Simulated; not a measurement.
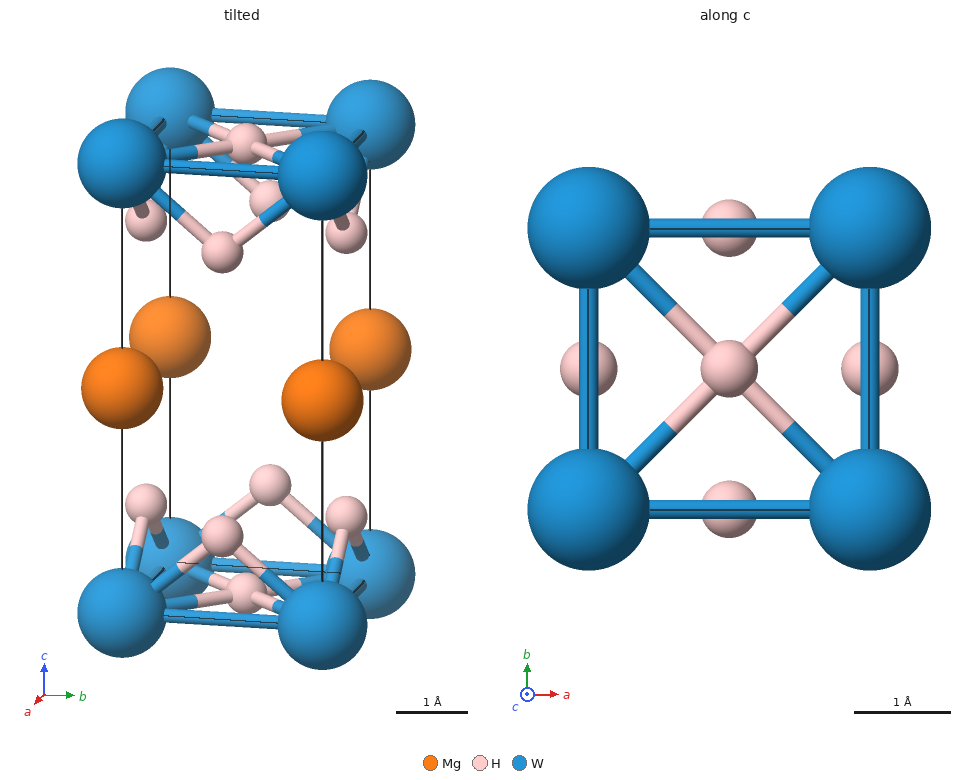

Ball-and-stick drawing of the structure, looking slightly off an axis and along the c axis. The lines enclose the conventional unit cell; boundary atoms appear with their images. Cell: a = 2.94 Å, b = 2.94 Å, c = 6.64 Å, α = 90.00°, β = 90.00°, γ = 90.00°.

Provenance: a structure type filled with these elements by a generator (whether the compound takes this form wasn't checked). Earlier steps of the study may have refined or changed the cell and positions. A calculation with the program used it as input.

Summary of the structure:

Formula: MgH5W. The space group is P4/mmm (No. 123); the lattice is primitive tetragonal. In the cell are 1 Mg, 5 H, 1 W, which makes 1 formula unit. Counting atoms within bonding range gives coordination numbers of H 2 to 4 (mean 2.4) and W 16.

The numbers come from DFT PBE, scalar-relativistic, plane waves, PAW, using wavefunction cutoff 420 eV, 12×12×6 k-points, Gaussian smearing of 0.1 eV, no spin polarisation.

What is the electronic character?

A metal: bands cross the Fermi level.

State the Bader charges by element.

Mg +0.62 e; H -0.40 to -0.16 e; W +1.14 e.

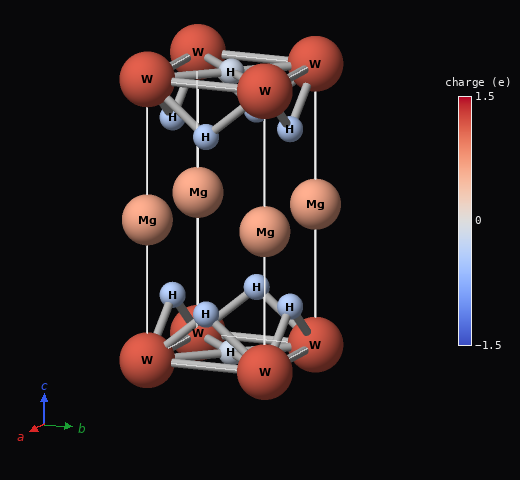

The atoms coloured by those charges. The run's cell of 7 atoms is drawn.

Has the structure come to rest?

Yes. All forces vanish to within 0.01 eV/Å. The pressure is 0.0 GPa, close to zero.

The PBE single point behind this (7 atoms in its input) took 66 s on one thread of Intel Xeon Platinum 8488C (Sapphire Rapids), with a peak memory of 0.53 GiB. Command: `dft run input.yaml --threads 1 --pin off --max-ram 2048MiB --backend cpu --events-out ev --progress --plain --runs-dir out`. The host was shared, so the time is rough. The program was a development build.
